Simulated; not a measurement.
# CH5AlCl: the cost of one run

All numbers below are computed with an electronic-structure code (UKS PBE0-D4/6-31G*).

### Step 1. The system as given

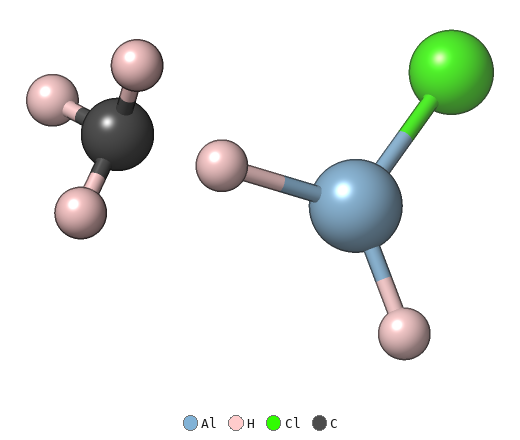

Start, viewed from a chosen angle; aluminium light blue, hydrogen pink, chlorine green, carbon dark grey.

As a file:

```xyz
8

Al    0.0000    0.0000    0.0000
H     0.0000    0.0000    1.8100
H     1.3510    0.0000   -0.7800
Cl   -1.9312    0.0000   -1.1150
C     0.0000    0.0000    3.2200
H    -0.5653   -0.8805    3.5905
H     1.0452   -0.0494    3.5905
H    -0.4798    0.9298    3.5905
```

### Step 2. A restrained relaxation towards end A

Springs on the bonds that form and break draw the guess towards this end; the thresholds are loose.

Input file input.yaml:

```yaml
crystal:
  periodic: [false, false, false]
  atoms:
    - { symbol: Al, position_ang: [0.0, 0.0, 0.0] }
    - { symbol: H, position_ang: [0.0, 0.0, 1.81] }
    - { symbol: H, position_ang: [1.351, 0.0, -0.78] }
    - { symbol: Cl, position_ang: [-1.9312, 0.0, -1.115] }
    - { symbol: C, position_ang: [0.0, 0.0, 3.22] }
    - { symbol: H, position_ang: [-0.5653, -0.8805, 3.5905] }
    - { symbol: H, position_ang: [1.0452, -0.0494, 3.5905] }
    - { symbol: H, position_ang: [-0.4798, 0.9298, 3.5905] }
magnetization:
  spin_polarized: true
  initial_magnetization: 1
basis:
  gaussian: { orbitals: "6-31G*" }
hamiltonian:
  xc: pbe0
  dispersion: d4
relax:
  f_tol: 0.15
  max_steps: 25
  restrain:
    - { distance: [1, 4], at: 2.31, k: 30.0 }
    - { distance: [0, 1], at: 1.56, k: 30.0 }
```

Launch:

```bash
$ dft run input.yaml --threads 1 --pin off --max-ram 2048MiB --backend cpu --events-out ev --progress --plain --runs-dir out
```

**Question.** How long does this run take on 1 thread of Arm Neoverse V1, shared host, and how much memory does it need?

About 29 s, with a peak of 0.16 GiB.
